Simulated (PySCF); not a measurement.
**Geometry relaxation, with input and output: SiH₃ (charge −1)**

The run: geometry relaxation of SiH₃, charge −1. Method and program: PBE0/def2-TZVPD, RKS, dispersion D4 (PySCF 2.14.0).

The atoms were displaced at random from an optimised geometry. Figures and captions count atoms from 1; the log counts them from 0 in places.

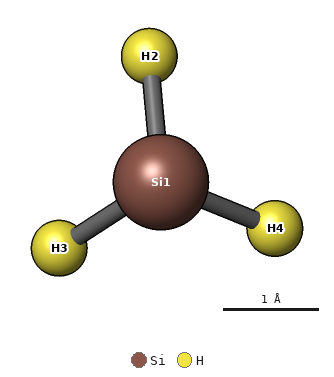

The structure as given in the input (ball-and-stick view, seen on its broad side; atoms are numbered from 1 in the order of the input). Bond lengths as drawn: H–Si 1.53 to 1.58 Å.

Input file (calc.py)
```python
from pyscf import gto, dft
from pyscf.geomopt.geometric_solver import kernel as optimise

mol = gto.M(
    atom='start.xyz',
    charge=-1,
    spin=0,
    verbose=3,
    max_memory=1860,
    basis='def2-tzvpd',
)

ks = dft.RKS(mol)
ks.xc = 'pbe0'
ks = ks.density_fit(auxbasis='def2-universal-jkfit')
ks.disp = 'd4'
ks.max_cycle = 100
ks.grids.level = 4
ks.conv_tol = 1e-09
converged, mol_eq = optimise(ks, maxsteps=100)
print('converged:', converged)
print(mol_eq.tostring())

ks.reset(mol_eq)
mol = mol_eq
ks.kernel()
energy = ks.e_tot
print('E = %.10f Eh' % energy)
```

File start.xyz
```
4
H3Si
Si     0.540586    -0.044336    -0.312708
H      0.375118     0.579762     1.074129
H     -0.308518    -1.309421     0.087596
H     -0.701995     0.709941    -0.893027
```

Run on 1 thread of INTEL XEON PLATINUM @ 2.10GHz (Emerald Rapids), 24 GiB of memory available, shared host.

Launch command:
```bash
OMP_NUM_THREADS=1 python calc.py
```

The program's output
```
#|     Arguments passed to driver run_optimizer():      |#
customengine              <pyscf.geomopt.geometric_solver.PySCFEngine object>
maxiter                   100
----------------------------------------------------------
Custom engine selected.
Bonds will be generated from interatomic distances less than 1.20 times sum of covalent radii
12 internal coordinates being used (instead of 12 Cartesians)
Internal coordinate system (atoms numbered from 1):
Distance 1-2
Distance 1-3
Distance 1-4
Angle 2-1-3
Angle 2-1-4
Angle 3-1-4
Translation-X 1-4
Translation-Y 1-4
Translation-Z 1-4
Rotation-A 1-4
Rotation-B 1-4
Rotation-C 1-4
<class 'geometric.internal.Distance'> : 3
<class 'geometric.internal.Angle'> : 3
<class 'geometric.internal.TranslationX'> : 1
<class 'geometric.internal.TranslationY'> : 1
<class 'geometric.internal.TranslationZ'> : 1
<class 'geometric.internal.RotationA'> : 1
<class 'geometric.internal.RotationB'> : 1
<class 'geometric.internal.RotationC'> : 1
> ===== Optimization Info: ====
> Job type: Energy minimization
> Maximum number of optimization cycles: 100
> Initial / maximum trust radius (Angstrom): 0.100 / 0.300
> Convergence Criteria:
> Will converge when all 5 criteria are reached:
>  |Delta-E| < 1.00e-06
>  RMS-Grad  < 3.00e-04
>  Max-Grad  < 4.50e-04
>  RMS-Disp  < 1.20e-03
>  Max-Disp  < 1.80e-03
> === End Optimization Info ===

Geometry optimization cycle 1
Cartesian coordinates (Angstrom)
 Atom        New coordinates             dX        dY        dZ
  Si   0.540586  -0.044336  -0.312708   -0.000000  0.000000  0.000000
   H   0.375118   0.579762   1.074129    0.000000  0.000000  0.000000
   H  -0.308518  -1.309421   0.087596    0.000000  0.000000  0.000000
   H  -0.701995   0.709941  -0.893027    0.000000  0.000000  0.000000

WARN: Mole.unit (angstrom) is changed to Bohr

converged SCF energy = -291.15513850742
--------------- DFRKS_Scanner gradients ---------------
         x                y                z
0 Si     0.0087222648     0.0050959477     0.0021371452
1 H    -0.0007403605    -0.0025201859    -0.0038328051
2 H    -0.0041105577    -0.0045745089     0.0026608688
3 H    -0.0038713759     0.0019987093    -0.0009652297
----------------------------------------------
cycle 1: E = -291.155138507  dE = -291.155  norm(grad) = 0.0138932
Step    0 : Gradient = 6.947e-03/1.033e-02 (rms/max) Energy = -291.1551385074
Hessian Eigenvalues: 5.00000e-02 5.00000e-02 5.00000e-02 ... 1.60000e-01 1.60000e-01 1.60000e-01

Geometry optimization cycle 2
Cartesian coordinates (Angstrom)
 Atom        New coordinates             dX        dY        dZ
  Si   0.524997  -0.052306  -0.310952   -0.015589 -0.007970  0.001756
   H   0.383270   0.591590   1.086037    0.008152  0.011828  0.011908
   H  -0.305784  -1.303446   0.074038    0.002734  0.005975 -0.013558
   H  -0.697290   0.700109  -0.893132    0.004705 -0.009832 -0.000105
converged SCF energy = -291.155547954627
--------------- DFRKS_Scanner gradients ---------------
         x                y                z
0 Si     0.0019777268     0.0006864897    -0.0001929786
1 H    -0.0003125297    -0.0002660514    -0.0002386069
2 H    -0.0008793495    -0.0006235560     0.0004497164
3 H    -0.0007858201     0.0002030551    -0.0000181336
----------------------------------------------
cycle 2: E = -291.155547955  dE = -0.000409447  norm(grad) = 0.00258238
Step    1 : Displace = 1.584e-02/1.866e-02 (rms/max) Trust = 1.000e-01 (=) Grad = 1.291e-03/2.102e-03 (rms/max) E (change) = -291.1555479546 (-4.094e-04) Quality = 1.180
Hessian Eigenvalues: 5.00000e-02 5.00000e-02 5.00000e-02 ... 1.59197e-01 1.60000e-01 1.63960e-01

Geometry optimization cycle 3
Cartesian coordinates (Angstrom)
 Atom        New coordinates             dX        dY        dZ
  Si   0.519403  -0.053869  -0.309429   -0.005595 -0.001563  0.001522
   H   0.385662   0.593950   1.088062    0.002393  0.002360  0.002025
   H  -0.303933  -1.304524   0.072014    0.001852 -0.001078 -0.002024
   H  -0.695942   0.700393  -0.894656    0.001349  0.000284 -0.001524
converged SCF energy = -291.155564432511
--------------- DFRKS_Scanner gradients ---------------
         x                y                z
0 Si     0.0000632287    -0.0001343173    -0.0001626659
1 H    -0.0000535438     0.0000583551     0.0001316729
2 H     0.0000074307     0.0001095816    -0.0000171466
3 H    -0.0000170924    -0.0000336872     0.0000481353
----------------------------------------------
cycle 3: E = -291.155564433  dE = -1.64779e-05  norm(grad) = 0.000297003
Step    2 : Displace = 4.011e-03/6.002e-03 (rms/max) Trust = 1.414e-01 (+) Grad = 1.485e-04/2.202e-04 (rms/max) E (change) = -291.1555644325 (-1.648e-05) Quality = 1.019
Hessian Eigenvalues: 5.00000e-02 5.00000e-02 5.00000e-02 ... 1.59386e-01 1.60060e-01 1.65229e-01

Geometry optimization cycle 4
Cartesian coordinates (Angstrom)
 Atom        New coordinates             dX        dY        dZ
  Si   0.518944  -0.053708  -0.309116   -0.000458  0.000161  0.000313
   H   0.385895   0.593973   1.087990    0.000233  0.000023 -0.000072
   H  -0.303755  -1.305183   0.072155    0.000177 -0.000660  0.000141
   H  -0.695895   0.700872  -0.895038    0.000047  0.000478 -0.000382
converged SCF energy = -291.155564688209
--------------- DFRKS_Scanner gradients ---------------
         x                y                z
0 Si     0.0000110860    -0.0000307993    -0.0000437099
1 H    -0.0000100735     0.0000199070     0.0000391813
2 H     0.0000016852     0.0000130514    -0.0000026859
3 H    -0.0000026769    -0.0000022269     0.0000072084
----------------------------------------------
cycle 4: E = -291.155564688  dE = -2.55698e-07  norm(grad) = 7.25222e-05
```

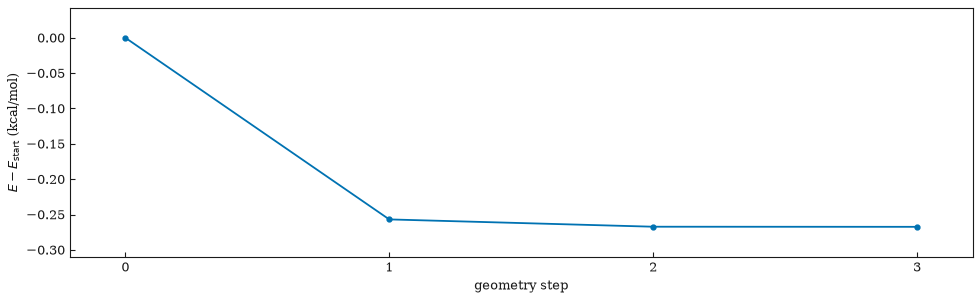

Progress of the relaxation, step by step (steps are counted from 0).

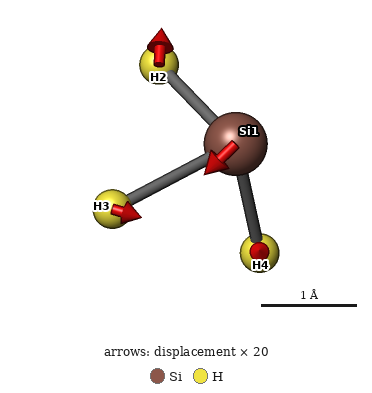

The starting structure with the displacements as red arrows, magnified 20 times (ball-and-stick view, seen at a tilt). The two geometries are laid on each other by the best rigid fit. After 3 geometry steps the energy has fallen by 0.27 kcal/mol. Largest force component: 0.45 eV/Å at the start, 0.0022 eV/Å at the end. The atom that moves furthest after the best rigid fit is Si1 (0.024 Å). By element the largest moves are Si 0.024 Å, H 0.023 Å. Among the contacts that change: Si1–H3 1.575 → 1.545 Å, Si1–H4 1.565 → 1.545 Å, Si1–H2 1.530 → 1.546 Å. (Atoms are counted from 1 in the order of the input.)

```
Step    3 : Displace = 5.606e-04/6.987e-04 (rms/max) Trust = 2.000e-01 (+) Grad = 3.626e-05/5.461e-05 (rms/max) E (change) = -291.1555646882 (-2.557e-07) Quality = 1.172
Hessian Eigenvalues: 5.00000e-02 5.00000e-02 5.00000e-02 ... 1.59386e-01 1.60060e-01 1.65229e-01
Converged! =D

converged: True
Si          0.51894436       -0.05370757       -0.30911618
H           0.38589541        0.59397297        1.08798992
H          -0.30375541       -1.30518324        0.07215535
H          -0.69589451        0.70087159       -0.89503788
converged SCF energy = -291.155564688211
E = -291.1555646882 Eh
```

Trajectory as extended XYZ (Å, eV, eV/Å), 4 frames, from step=0 to step=3
```
4
Properties=species:S:1:pos:R:3:forces:R:3 step=0 energy=-7922.73493
Si    0.5406   -0.0443   -0.3127   -0.4485  -0.2620  -0.1099
H     0.3751    0.5798    1.0741    0.0381   0.1296   0.1971
H    -0.3085   -1.3094    0.0876    0.2114   0.2352  -0.1368
H    -0.7020    0.7099   -0.8930    0.1991  -0.1028   0.0496
4
Properties=species:S:1:pos:R:3:forces:R:3 step=1 energy=-7922.74607
Si    0.5250   -0.0523   -0.3110   -0.1017  -0.0353   0.0099
H     0.3833    0.5916    1.0860    0.0161   0.0137   0.0123
H    -0.3058   -1.3034    0.0740    0.0452   0.0321  -0.0231
H    -0.6973    0.7001   -0.8931    0.0404  -0.0104   0.0009
4
Properties=species:S:1:pos:R:3:forces:R:3 step=2 energy=-7922.74652
Si    0.5194   -0.0539   -0.3094   -0.0033   0.0069   0.0084
H     0.3857    0.5939    1.0881    0.0028  -0.0030  -0.0068
H    -0.3039   -1.3045    0.0720   -0.0004  -0.0056   0.0009
H    -0.6959    0.7004   -0.8947    0.0009   0.0017  -0.0025
4
Properties=species:S:1:pos:R:3:forces:R:3 step=3 energy=-7922.74653
Si    0.5189   -0.0537   -0.3091   -0.0006   0.0016   0.0022
H     0.3859    0.5940    1.0880    0.0005  -0.0010  -0.0020
H    -0.3038   -1.3052    0.0722   -0.0001  -0.0007   0.0001
H    -0.6959    0.7009   -0.8950    0.0001   0.0001  -0.0004
```

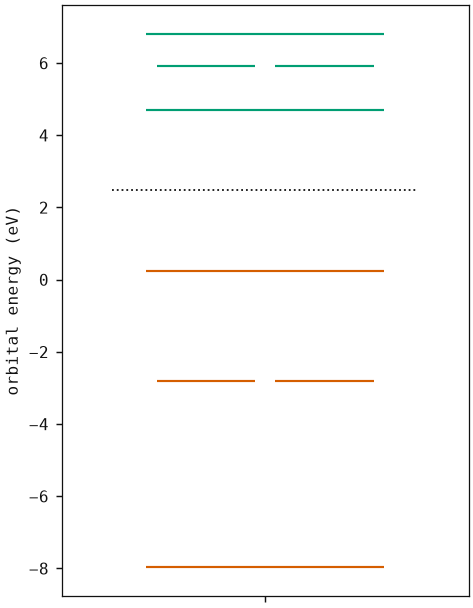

Orbital energies near the frontier; the dotted line parts filled from empty levels, and levels within 0.02 eV of each other stand side by side. Highest filled 0.24 eV, lowest empty 4.71 eV, 4.47 eV apart.

Summary

```csv
quantity,value
outcome,converged
total energy,−291.155565 hartree
dispersion energy,−0.002384 hartree
basis functions,70
HOMO,0.24 eV
LUMO,4.71 eV
wall time,14 s
peak memory,0.7 GiB
```

Remarks

Further notes kept with the run: dipole of an ion depends on the origin.
